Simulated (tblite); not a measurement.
C₃H₁₂OSi₃: geometry relaxation (part 1 of 2)

C₃H₁₂OSi₃, computed with GFN2-xTB geometry optimisation, gas phase (tblite 0.8.0).

It belongs to a series of runs on one base structure; here: C replaced by Si.

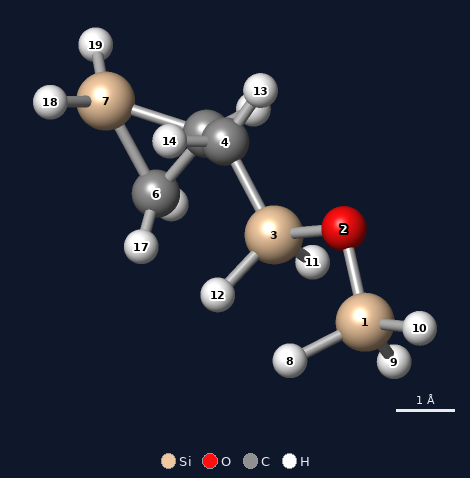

Figure 1. The starting structure (ball-and-stick view, seen at a tilt; atoms are numbered from 1 in the order of the input). Bond lengths as drawn: C–C 1.50 to 1.51 Å, C–H 1.10 to 1.12 Å, C–Si 1.84 to 1.86 Å, H–Si 1.45 to 1.50 Å and O–Si 1.71 to 1.73 Å.

Key numbers:

| quantity | value |
| --- | --- |
| outcome | converged |
| total energy | −594.5805 eV |
| hardware | 1 CPU thread, shared host |
| wall time | 4.5 s |
| peak memory | 0.18 GiB |

The input:
```
{"job": {"kind": "relax", "xc": "GFN2-xTB", "basis": "xTB"}, "charge": 0, "multiplicity": 1}
Si    -3.760700     0.021800     0.338300
O     -2.453900    -0.874300    -0.303700
Si    -1.028000     0.003600     0.119000
C      0.510000    -0.989600    -0.094500
C      1.627000    -0.104000    -0.569000
C      2.044600     1.081200     0.268600
Si     3.211500    -0.348900     0.373400
H     -3.471000     0.240100     1.788700
H     -3.731900     1.350900    -0.283100
H     -5.064000    -0.637300     0.168100
H     -0.979000     1.205000    -0.737300
H     -1.202600     0.423300     1.538700
H      0.415400    -1.798900    -0.839900
H      0.790900    -1.412900     0.898300
H      1.688100     0.027600    -1.658400
H      2.407300     1.948400    -0.340000
H      1.400200     1.347400     1.138200
H      3.155800    -1.129100     1.626700
H      4.430400    -0.345000    -0.409200
```

The first line tells a small driver script what to run in tblite; the rest is the geometry in Å.

Command:
```bash
OMP_NUM_THREADS=1 python <driver script> task.json out
```

The program's output:
```
step      E/eV     max force
  0    -593.50993    2.698
  1    -593.73690    1.771
  2    -593.84583    0.806
  3    -593.90383    0.850
  4    -593.96551    0.544
  5    -593.99504    0.564
  6    -594.05532    0.541
  7    -594.09556    0.560
  8    -594.12906    0.407
  9    -594.15730    0.451
 10    -594.18792    0.569
 11    -594.22991    0.609
 12    -594.27899    0.571
 13    -594.31375    0.287
 14    -594.32710    0.220
 15    -594.33797    0.317
 16    -594.35531    0.341
 17    -594.36972    0.233
 18    -594.37964    0.205
 19    -594.38604    0.160
 20    -594.39101    0.188
 21    -594.39671    0.191
 22    -594.40381    0.195
 23    -594.41120    0.213
 24    -594.41735    0.176
 25    -594.42144    0.138
 26    -594.42442    0.136
 27    -594.42759    0.123
 28    -594.43142    0.169
 29    -594.43534    0.126
 30    -594.43851    0.129
 31    -594.44109    0.152
 32    -594.44431    0.195
 33    -594.44840    0.184
 34    -594.45308    0.165
 35    -594.45843    0.229
 36    -594.46503    0.248
 37    -594.47245    0.204
 38    -594.47917    0.193
 39    -594.48354    0.165
 40    -594.48632    0.138
 41    -594.48925    0.131
 42    -594.49434    0.166
 43    -594.49855    0.199
 44    -594.50313    0.168
 45    -594.50667    0.142
 46    -594.50965    0.120
 47    -594.51252    0.135
 48    -594.51599    0.167
 49    -594.52037    0.162
 50    -594.52537    0.157
 51    -594.52979    0.146
 52    -594.53286    0.115
 53    -594.53475    0.107
 54    -594.53619    0.111
 55    -594.53767    0.117
 56    -594.53958    0.111
 57    -594.54281    0.141
 58    -594.54498    0.130
 59    -594.54801    0.133
 60    -594.55072    0.102
 61    -594.55288    0.083
 62    -594.55411    0.070
 63    -594.55517    0.070
 64    -594.55636    0.068
 65    -594.55750    0.070
 66    -594.55847    0.079
 67    -594.55934    0.087
 68    -594.56015    0.074
 69    -594.56099    0.055
 70    -594.56154    0.050
 71    -594.56223    0.053
 72    -594.56291    0.050
 73    -594.56353    0.046
 74    -594.56391    0.038
 75    -594.56413    0.027
 76    -594.56434    0.032
 77    -594.56462    0.041
 78    -594.56496    0.045
 79    -594.56524    0.041
 80    -594.56544    0.039
 81    -594.56563    0.033
 82    -594.56588    0.039
 83    -594.56619    0.043
 84    -594.56648    0.033
 85    -594.56669    0.032
 86    -594.56688    0.038
 87    -594.56711    0.038
 88    -594.56744    0.054
 89    -594.56780    0.054
 90    -594.56815    0.044
 91    -594.56839    0.042
 92    -594.56856    0.033
 93    -594.56872    0.033
 94    -594.56896    0.043
 95    -594.56924    0.045
 96    -594.56953    0.042
 97    -594.56977    0.041
 98    -594.56993    0.047
 99    -594.57008    0.050
100    -594.57025    0.036
101    -594.57058    0.033
102    -594.57074    0.031
103    -594.57090    0.029
104    -594.57104    0.029
105    -594.57122    0.031
106    -594.57141    0.026
107    -594.57158    0.025
108    -594.57168    0.040
109    -594.57180    0.025
110    -594.57192    0.025
111    -594.57209    0.030
112    -594.57223    0.028
113    -594.57242    0.025
114    -594.57257    0.027
115    -594.57281    0.035
116    -594.57305    0.040
117    -594.57324    0.029
118    -594.57335    0.020
119    -594.57342    0.017
120    -594.57351    0.026
121    -594.57366    0.038
122    -594.57390    0.040
123    -594.57416    0.032
124    -594.57435    0.037
125    -594.57447    0.028
126    -594.57459    0.032
127    -594.57479    0.033
128    -594.57507    0.047
129    -594.57531    0.052
130    -594.57549    0.044
131    -594.57562    0.027
132    -594.57572    0.017
133    -594.57579    0.017
134    -594.57583    0.018
135    -594.57589    0.016
136    -594.57596    0.014
137    -594.57606    0.018
138    -594.57615    0.018
139    -594.57621    0.014
140    -594.57625    0.015
141    -594.57630    0.015
142    -594.57636    0.015
143    -594.57642    0.013
144    -594.57646    0.013
145    -594.57649    0.016
146    -594.57655    0.016
147    -594.57662    0.020
148    -594.57671    0.021
149    -594.57679    0.017
150    -594.57685    0.019
151    -594.57693    0.023
152    -594.57707    0.028
153    -594.57728    0.037
154    -594.57755    0.051
155    -594.57787    0.051
156    -594.57824    0.042
157    -594.57859    0.035
158    -594.57886    0.044
159    -594.57908    0.044
160    -594.57930    0.043
161    -594.57957    0.041
162    -594.57978    0.043
163    -594.58001    0.034
164    -594.58012    0.026
165    -594.58019    0.016
166    -594.58024    0.015
167    -594.58030    0.015
168    -594.58036    0.019
169    -594.58042    0.020
170    -594.58046    0.015
171    -594.58050    0.010
```

Trajectory as extended XYZ (Å, eV, eV/Å), 12 of the 172 frames kept, from step=0 to step=171:
```
19
Properties=species:S:1:pos:R:3:forces:R:3 step=0 energy=-593.50993
Si   -3.7607    0.0218    0.3383    0.5410  -0.6230  -0.1220
O    -2.4539   -0.8743   -0.3037    0.0030   2.2610   1.4730
Si   -1.0280    0.0036    0.1190   -1.8350  -0.1240  -0.3230
C     0.5100   -0.9896   -0.0945    0.3810  -0.8170  -0.0320
C     1.6270   -0.1040   -0.5690    0.1630  -0.5980  -0.6640
C     2.0446    1.0812    0.2686   -0.2830   1.6930   0.1830
Si    3.2115   -0.3489    0.3734    1.2320  -0.7490   0.6510
H    -3.4710    0.2401    1.7887   -0.3080  -0.1990  -0.4990
H    -3.7319    1.3509   -0.2831   -0.0850  -0.1930  -0.0360
H    -5.0640   -0.6373    0.1681    0.5150  -0.1040  -0.1420
H    -0.9790    1.2050   -0.7373   -0.0950  -0.1980   0.1220
H    -1.2026    0.4233    1.5387    0.2770  -0.0880  -0.3830
H     0.4154   -1.7989   -0.8399   -0.0770   0.1120   0.5750
H     0.7909   -1.4129    0.8983   -0.2800   0.0020  -0.7990
H     1.6881    0.0276   -1.6584   -0.3090   0.0730   0.5020
H     2.4073    1.9484   -0.3400   -0.6520  -0.6160   0.8060
H     1.4002    1.3474    1.1382    0.5740  -0.0660  -0.9650
H     3.1558   -1.1291    1.6267    0.0870   0.1680  -0.4530
H     4.4304   -0.3450   -0.4092    0.1500   0.0660   0.1070
19
Properties=species:S:1:pos:R:3:forces:R:3 step=16 energy=-594.35531
Si   -3.9223    0.0993    0.4046    0.2300  -0.2520  -0.0060
O    -2.4507   -0.4777    0.0074    0.0340   0.0550   0.1100
Si   -0.9553    0.1645    0.1307   -0.2330  -0.0050  -0.0410
C     0.4795   -1.0446   -0.1255   -0.0210  -0.0710   0.0080
C     1.6947   -0.2549   -0.5454    0.1340   0.0760  -0.0490
C     2.0671    0.9997    0.2578    0.0420   0.1140   0.0300
Si    3.3710   -0.3450    0.3226    0.0110  -0.1550   0.1360
H    -3.9663    0.2863    1.8525   -0.0410  -0.0200   0.0110
H    -4.1159    1.3773   -0.2577   -0.0690   0.1480  -0.0830
H    -4.7730   -0.9612   -0.0970   -0.1300  -0.0870  -0.0190
H    -0.9852    1.2676   -0.8254    0.1420   0.0540  -0.0370
H    -0.8451    0.6244    1.5118   -0.0470   0.1890   0.1370
H     0.2944   -1.8316   -0.8516   -0.1350  -0.0260  -0.1420
H     0.6671   -1.5526    0.8177    0.0510  -0.0370   0.1540
H     1.6861   -0.0610   -1.6090    0.0180  -0.0080  -0.1830
H     2.2144    1.8914   -0.3339    0.0560   0.0500   0.0010
H     1.4678    1.2133    1.1286    0.0200  -0.0410   0.0410
H     3.3806   -1.1638    1.5195   -0.0190  -0.0510   0.1150
H     4.6813   -0.2221   -0.2847   -0.0430   0.0690  -0.1830
19
Properties=species:S:1:pos:R:3:forces:R:3 step=31 energy=-594.44109
Si   -3.9569    0.0376    0.4003    0.0200  -0.1360  -0.0650
O    -2.4100   -0.3735    0.1223   -0.0180  -0.0180   0.0280
Si   -0.9205    0.2814    0.1926   -0.0680  -0.0010  -0.0510
C     0.4518   -1.0021   -0.1095    0.0110   0.0410   0.0360
C     1.7111   -0.2729   -0.5383    0.0150  -0.0130   0.0120
C     2.1198    0.9632    0.2820   -0.0410  -0.0050  -0.0930
Si    3.3863   -0.4174    0.3271   -0.0140  -0.0170   0.0240
H    -4.1460    0.1921    1.8419    0.0110   0.0110  -0.0160
H    -4.2372    1.2850   -0.3036   -0.0190   0.0490   0.0110
H    -4.7139   -1.0824   -0.1498    0.0510  -0.0140   0.0130
H    -0.8632    1.3002   -0.8522   -0.0360   0.0840  -0.0420
H    -0.8372    0.8916    1.5227    0.0210   0.0040   0.0210
H     0.1654   -1.7277   -0.8750    0.0200   0.0220   0.0710
H     0.6433   -1.5648    0.8059   -0.0470  -0.0120   0.0020
H     1.7362   -0.1122   -1.6125   -0.0490   0.0860   0.0390
H     2.3054    1.8627   -0.2874   -0.0090   0.0300   0.0250
H     1.5029    1.1586    1.1468    0.1160   0.0170  -0.0210
H     3.4484   -1.2009    1.5463    0.0400  -0.0490   0.0000
H     4.6045   -0.2089   -0.4367   -0.0030  -0.0800   0.0060
19
Properties=species:S:1:pos:R:3:forces:R:3 step=47 energy=-594.51252
Si   -3.9946   -0.1420    0.3416    0.0420   0.0550  -0.0010
O    -2.3855   -0.2606    0.2213    0.0760   0.0100  -0.0150
Si   -0.9584    0.5146    0.2055    0.0730  -0.0050  -0.0010
C     0.3700   -0.8269   -0.0243    0.0180   0.0400   0.0320
C     1.6831   -0.2230   -0.4680   -0.0520   0.1110  -0.0070
C     2.2768    0.9500    0.3340    0.0860  -0.0290  -0.0290
Si    3.3884   -0.5673    0.2584    0.0240   0.0370   0.0190
H    -4.2976   -0.0056    1.7627   -0.0680  -0.0390   0.0400
H    -4.3934    1.0657   -0.3780   -0.0940  -0.0250  -0.0330
H    -4.4789   -1.3817   -0.2579   -0.0090   0.0360   0.0180
H    -0.9637    1.4735   -0.9003   -0.0350  -0.0090  -0.0270
H    -0.8226    1.2334    1.4777   -0.0400  -0.0320  -0.0200
H     0.0391   -1.5560   -0.7693    0.0300  -0.0100   0.0700
H     0.4983   -1.3711    0.9132    0.0190  -0.0060   0.0110
H     1.6762   -0.0141   -1.5341   -0.0420   0.0110  -0.0180
H     2.5020    1.8399   -0.2396    0.0030  -0.0170   0.0410
H     1.7859    1.2024    1.2654   -0.0060  -0.0970  -0.0930
H     3.5514   -1.3408    1.4744   -0.0590  -0.0510   0.0140
H     4.5136   -0.5812   -0.6597    0.0340   0.0190   0.0000
19
Properties=species:S:1:pos:R:3:forces:R:3 step=62 energy=-594.55411
Si   -4.0256   -0.2477    0.3065   -0.0050   0.0460   0.0370
O    -2.4157   -0.0974    0.2841    0.0210  -0.0250  -0.0330
Si   -0.9851    0.6688    0.1996    0.0460   0.0090   0.0290
C     0.3740   -0.6637    0.0721   -0.0130  -0.0140  -0.0080
C     1.6800   -0.1313   -0.4741   -0.0120  -0.0580   0.0030
C     2.4273    0.9174    0.3592   -0.0120   0.0160   0.0010
Si    3.3724   -0.6943    0.1616   -0.0260  -0.0160  -0.0110
H    -4.4303   -0.2035    1.7105   -0.0080   0.0150   0.0040
H    -4.6078    0.8629   -0.4515    0.0160  -0.0590   0.0220
H    -4.3038   -1.5490   -0.2953    0.0240   0.0070  -0.0330
H    -1.0346    1.5379   -0.9785    0.0250  -0.0220  -0.0020
H    -0.8739    1.4578    1.4312    0.0140   0.0060  -0.0340
H     0.0243   -1.4771   -0.5695    0.0030  -0.0190   0.0180
H     0.5509   -1.1016    1.0574   -0.0440   0.0150   0.0060
H     1.6011    0.1137   -1.5299    0.0190   0.0570   0.0360
H     2.7288    1.8201   -0.1513    0.0030   0.0220  -0.0400
H     1.9752    1.1406    1.3149   -0.0100   0.0200   0.0240
H     3.4402   -1.5506    1.3316   -0.0400  -0.0480   0.0060
H     4.4928   -0.7937   -0.7558   -0.0020   0.0480  -0.0240
```

Hardware: one thread of Intel Xeon at 2.5 GHz. The machine was shared with other jobs.
